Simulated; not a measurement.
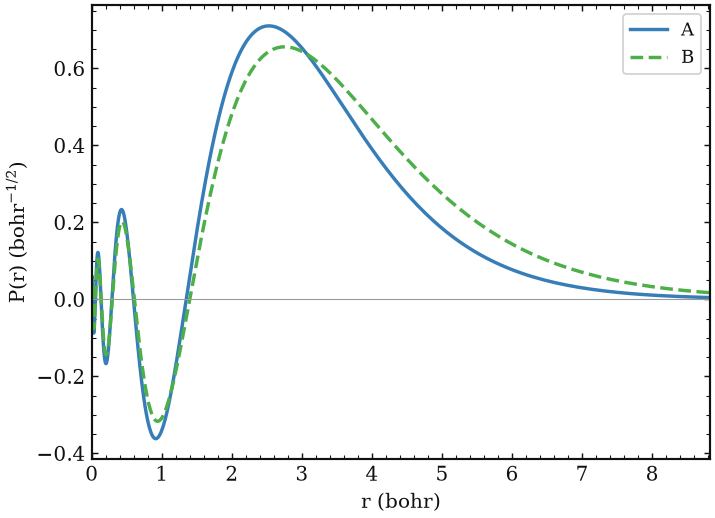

Two nuclei with the same 102 electrons, [Rn] 5f14 7s2, were computed: Lr⁺; Rf²⁺. All numbers are computed, not measured: scalar-relativistic Kohn-Sham, LDA (Slater exchange, VWN5 correlation), spin-unpolarised, spherical densities, finite nucleus (the in-house radial solver).

The plot shows P(r) = r R(r) of the 7s orbital in both runs (large components where relativistic).

Question: Assign A and B.

Answer: A is Rf²⁺ (⟨r⟩ = 2.81 bohr, eigenvalue −20.7 eV); B is Lr⁺ (⟨r⟩ = 3.15 bohr, eigenvalue −11.7 eV). The larger nuclear charge pulls the orbital in.

Cost: of two timed runs behind this, the shorter took 7.9 s of wall time and the longer 8.2 s, on one thread (processor not recorded).
